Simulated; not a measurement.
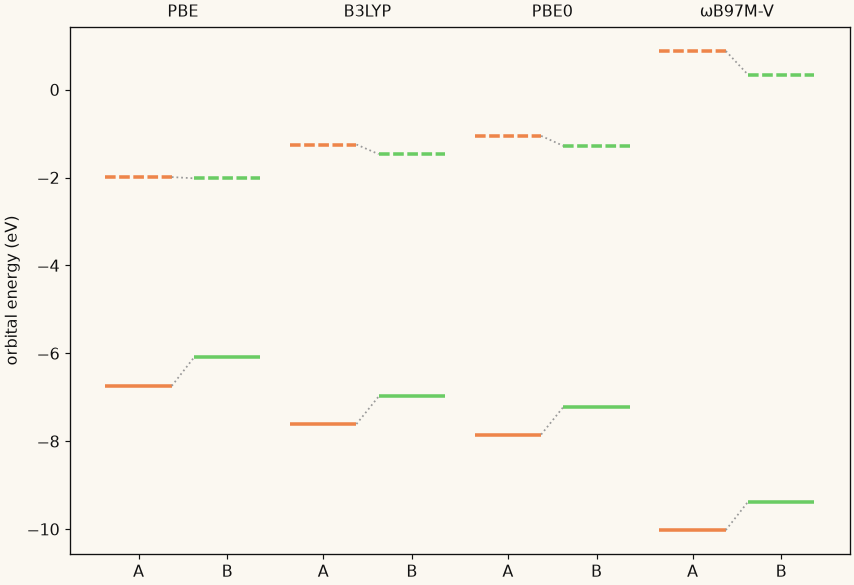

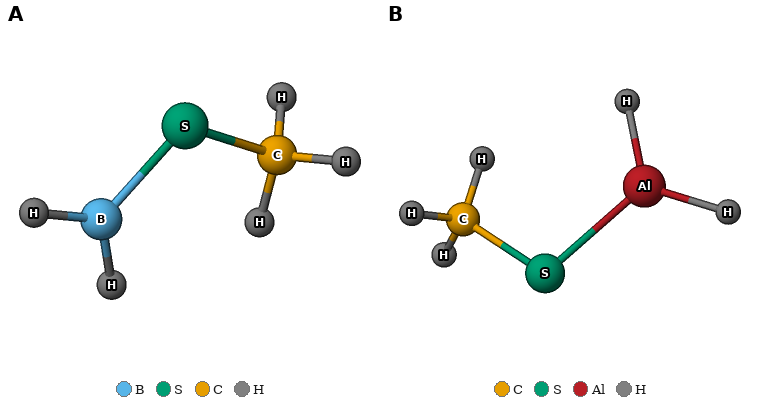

One change: A, CH₅BS (SMILES BSC), becomes B, CH₅AlS (SMILES C[S][AlH2]). BH₂ on S is replaced by AlH₂. HOMO (solid) and LUMO (dashed) computed in def2-TZVPP at PBE0-D4/def2-TZVP geometries, both minima by their frequencies, gas phase. Empty levels above zero depend strongly on the basis.

### What does the change do to HOMO and LUMO?

PBE: the HOMO rises by 0.65 eV, the LUMO falls by 0.03 eV, and the separation goes from 4.75 to 4.08 eV. B3LYP: the HOMO rises by 0.63 eV, the LUMO falls by 0.22 eV, and the separation goes from 6.36 to 5.51 eV. PBE0: the HOMO rises by 0.63 eV, the LUMO falls by 0.23 eV, and the separation goes from 6.80 to 5.94 eV. ωB97M-V: the HOMO rises by 0.64 eV, the LUMO falls by 0.54 eV, and the separation goes from 10.90 to 9.72 eV.

### Do the functionals agree on the effect?

They agree on the direction for both levels; the HOMO shift lies between 0.63 and 0.65 eV and the LUMO shift between −0.54 and −0.03 eV, while the separations themselves differ by up to 6.1 eV between functionals.
